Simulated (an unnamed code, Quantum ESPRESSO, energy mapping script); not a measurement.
# CrTe in the zinc-blende structure: exchange couplings from total energies, part 2 of 2

Aim: the exchange couplings of CrTe in the zinc-blende structure from the energies of a few collinear orders, and the ordering temperature that they give.

PBE with U = 3.85 eV on Cr d, ortho-atomic projectors; plane waves, U on orthogonalised atomic orbitals unless named otherwise, collinear spin, no spin–orbit coupling.

So far. Step 4 (Order 3: parallel, cell B of 4 atoms): The run ends ferromagnetic. For each magnetic atom its energy differs from the parallel run of the first cell by -0.54 meV, an error that one common reference would have brought in. Step 5 (Compensated +− start in cell B (4 atoms)): The run ends antiferromagnetic, 312.14 meV a magnetic atom above the parallel order of its cell (energies taken at zero occupation width, not the printed F).

### Step 6. Order 5: parallel, cell C of 6 atoms

Level of this step: PBE with U = 3.85 eV on Cr d, ortho-atomic projectors, PseudoDojo potentials (Quantum ESPRESSO).

The parallel order again, as the reference for this cell.

pw.in reads:

```
&control
  calculation = 'scf'
  prefix = 'pw'
  outdir = './tmp/'
  pseudo_dir = './pseudo/'
  verbosity = 'low'
/
&system
  ibrav = 0
  nat = 6
  ntyp = 2
  ecutwfc = 86
  ecutrho = 344
  nbnd = 66
  occupations = 'smearing'
  smearing = 'fd'
  degauss = 0.00367493
  nspin = 2
  starting_magnetization(1) = 0.2143
/
&electrons
  conv_thr = 1.5e-08
  electron_maxstep = 120
  mixing_beta = 0.3
  mixing_mode = 'plain'
/
ATOMIC_SPECIES
  Cr 51.9961 Cr.upf
  Te 127.6000 Te.upf
CELL_PARAMETERS angstrom
  0.00000000 3.13401183 3.13401183
  -3.13401183 0.00000000 -3.13401183
  -6.26802366 -6.26802366 6.26802366
ATOMIC_POSITIONS crystal
  Cr 0.00000000 0.00000000 0.00000000
  Cr 0.33333333 0.66666667 0.66666667
  Cr 0.66666667 0.33333333 0.33333333
  Te 0.33333333 0.66666667 0.91666667
  Te 0.66666667 0.33333333 0.58333333
  Te 0.00000000 0.00000000 0.25000000
K_POINTS automatic
  8 8 3 0 0 0
HUBBARD {ortho-atomic}
U Cr-3d 3.85
```

The run is started by

```bash
$ OMP_NUM_THREADS=1 mpirun -n 8 pw.x -nk 8 -in pw.in > pw.out
```

The log of the run:

```text
[banner, memory and clock lines left out]
Program PWSCF v.7.5 starts
[...]
unit-cell volume          =    1246.3779 (a.u.)^3
     number of atoms/cell      =            6
[...]
number of electrons       =        90.00
     number of Kohn-Sham states=           66
     kinetic-energy cutoff     =      86.0000  Ry
     charge density cutoff     =     344.0000  Ry
[...]
The total energy is F=E-TS. E is the sum of the following terms:
     one-electron contribution =    -685.42709058 Ry
     hartree contribution      =     365.95457485 Ry
     xc contribution           =    -227.74944598 Ry
     ewald contribution        =    -615.86901573 Ry
     Hubbard energy            =       0.22606287 Ry
     total magnetization       =    12.00 Bohr mag/cell
     absolute magnetization    =    14.67 Bohr mag/cell
     convergence has been achieved in  14 iterations
[key lines of the parts left out:]
!    total energy              =   -1162.86710696 Ry
the Fermi energy is     7.2409 ev
```

The run ends ferromagnetic. For each magnetic atom its energy differs from the parallel run of the first cell by 2.69 meV, an error that one common reference would have brought in.

### Step 7. Uncompensated ++− start in cell C (6 atoms)

This order reverses 4 of the 12 neighbours at 4.43 Å and 4 of the 6 neighbours at 6.27 Å, counted for an average magnetic atom.

pw.in, as its differences from that of step 6:

```diff
@@ -10,6 +10,6 @@
   nat = 6
-  ntyp = 2
+  ntyp = 3
   ecutwfc = 86
   ecutrho = 344
-  nbnd = 66
+  nbnd = 63
   occupations = 'smearing'
@@ -19,2 +19,3 @@
   starting_magnetization(1) = 0.2143
+  starting_magnetization(2) = -0.2143
 /
@@ -27,3 +28,4 @@
 ATOMIC_SPECIES
-  Cr 51.9961 Cr.upf
+  Cr1 51.9961 Cr.upf
+  Cr2 51.9961 Cr.upf
   Te 127.6000 Te.upf
@@ -34,5 +36,5 @@
 ATOMIC_POSITIONS crystal
-  Cr 0.00000000 0.00000000 0.00000000
-  Cr 0.33333333 0.66666667 0.66666667
-  Cr 0.66666667 0.33333333 0.33333333
+  Cr1 0.00000000 0.00000000 0.00000000
+  Cr1 0.33333333 0.66666667 0.66666667
+  Cr2 0.66666667 0.33333333 0.33333333
   Te 0.33333333 0.66666667 0.91666667
@@ -43,2 +45,3 @@
 HUBBARD {ortho-atomic}
-U Cr-3d 3.85
+U Cr1-3d 3.85
+U Cr2-3d 3.85
```

The log of the run:

```text
[banner, memory and clock lines left out]
Program PWSCF v.7.5 starts
[...]
unit-cell volume          =    1246.3779 (a.u.)^3
     number of atoms/cell      =            6
[...]
number of electrons       =        90.00
     number of Kohn-Sham states=           63
     kinetic-energy cutoff     =      86.0000  Ry
     charge density cutoff     =     344.0000  Ry
[...]
The total energy is F=E-TS. E is the sum of the following terms:
     one-electron contribution =    -685.33267104 Ry
     hartree contribution      =     365.88070477 Ry
     xc contribution           =    -227.73967965 Ry
     ewald contribution        =    -615.86901573 Ry
     Hubbard energy            =       0.22633776 Ry
     total magnetization       =     3.91 Bohr mag/cell
     absolute magnetization    =    14.42 Bohr mag/cell
     convergence has been achieved in  15 iterations
[key lines of the parts left out:]
!    total energy              =   -1162.83657336 Ry
the Fermi energy is     7.1836 ev
```

The run ends ferrimagnetic, 138.61 meV a magnetic atom above the parallel order of its cell (energies taken at zero occupation width, not the printed F).

### Step 8. The fit

Each energy difference is a sum of couplings weighted by the pairs that the order reverses. A few near shells are fitted to the differences by least squares. Energies are those extrapolated to zero occupation width, not the free energies F.

The orders that converged (zero: parallel moments in the same cell):

```csv
order,atoms,energy (meV a magnetic atom),moments (μB),moments kept as typed,"opposed neighbours at 4.43, 6.27 Å"
parallel in cell A,4,0.00,3.92,yes,"0, 0"
compensated +− in cell A,4,229.84,3.91,yes,"6, 6"
parallel in cell B,4,0.00,3.92,yes,"0, 0"
compensated +− in cell B,4,312.14,3.91,yes,"8, 0"
parallel in cell C,6,0.00,3.92,yes,"0, 0"
uncompensated ++− in cell C,6,138.61,3.91 to 3.93,yes,"4, 4"
```

Fitted to E = −Σ J e·e over ordered pairs of unit vectors (J > 0 favours parallel moments):

```csv
pair,distance (Å),neighbours,J (meV)
Cr–Cr,4.43,12,19.5
Cr–Cr,6.27,6,-0.918
```

Adding the shell at 7.68 Å gives 23, -0.36 and -1.8 meV and a mean-field temperature of 1795 K, an exact solve that tests nothing.

In mean field these couplings order at 1769 K, at q = 0 (the pattern repeats with the chemical cell).

### Step 9. Finite temperature

Mean field ignores fluctuations and overstates the ordering temperature, so the model is also sampled. The heat capacity peaks where order sets in.

Classical unit spins with these couplings on 10×10×10 copies of a cell that holds the lowest order (1000 spins), heat-bath sweeps, cooled from random directions, 904 sweeps to settle and 2712 measured at each temperature, averaged over 8 runs.

```
T (K)  order along the lowest pattern  net moment  heat capacity (k_B a spin)
  212                            0.95        0.95                        1.04
  363                            0.91        0.91                        1.06
  589                            0.84        0.84                        1.18
  740                            0.79        0.79                        1.23
  890                            0.73        0.73                        1.35
 1116                            0.61        0.61                        1.65
 1267                            0.49        0.49                        2.03
 1343                            0.40        0.40                        2.41
 1418                            0.28        0.28                        2.09
 1569                            0.12        0.12                        0.71
 1795                            0.08        0.08                        0.36
 1945                            0.07        0.07                        0.27
```

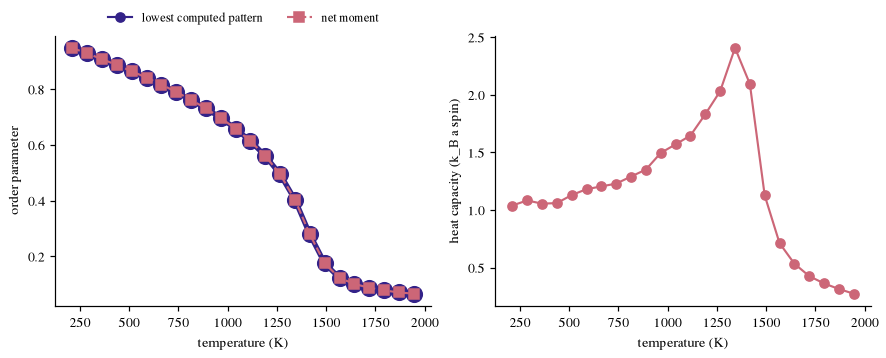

Order parameter and heat capacity against temperature.

The smoothed heat capacity peaks at 1331 K.

### Step 10. Comparison

| quantity | this set | first set |
| --- | --- | --- |
| J at 4.43 Å, meV | 19.5 | 18.5 |
| J at 6.27 Å, meV | -0.918 | -0.830 |
| ordering temperature, mean field, K | 1769 | 1678 |
| heat-capacity peak, Monte Carlo, K | 1331 | 1260 |

The coupling that led in the first set goes from 18.5 to 19.5 meV.

### Step 11. What came out

```yaml
lowest_order_tried: parallel
largest_fitted_value_cr_cr_at_4p43_a: 19.5 meV
ordering_temperature_mean_field: 1769 K
heat_capacity_peak_monte_carlo: 1331 K
```

In words: Of the orders tried, CrTe in the zinc-blende structure prefers parallel moments under PBE+U (3.85 eV), QE, PseudoDojo, and the heat capacity of the fitted model peaks near 1331 K (Monte Carlo, classical spins). The coupling at 4.43 Å is 1.1 times that of the first set. The largest fitted coupling is the Cr–Cr pair at 4.43 Å, ferromagnetic at 20 meV, across a ligand at about 109°. The orders also reverse pairs at 7.68 and 8.86 Å, which are not fitted, so the fitted values hold their part too. With 3 differences for 2 couplings the fit misses by 10 meV at most, a small part of the spread. In the fitted orders moments change by up to 0.34 % against the parallel run of the same cell, so their size stays put. Every order is gapless on its mesh at this level. In a metal exchange reaches farther, and a short model of fixed moments is less apt. Monte Carlo puts the peak at 0.75 of the mean-field temperature, since mean field leaves out fluctuations. In tests on simple cubic and body-centred models such peaks lay 5 to 6 % under the bulk value. The parallel order holds 4 μB a magnetic atom, spin 2; the common factor (S+1)/S would raise the classical 1331 K to 1996 K, a correction that often overshoots. The cell was built from a prototype and relaxed; a distortion that needs a larger cell, or another structure that the compound may prefer, is not captured.

[Logs and program files are shortened in this print: banners, set-up blocks, solver, clock and traceback lines can be left out without a mark of their own.]

[Logs are printed without paths, hosts, clocks, repeated set-up lines and the standing remarks that a program may print on its own settings, such as how far it seeks lower states.]

[Hosts, paths, dates, database ids (printed as entryN), source tags and the programs' standing remarks are cut or masked in the printed files.]

[Where a cell is said to come from a database of computed structures, the database is the Materials Project.]
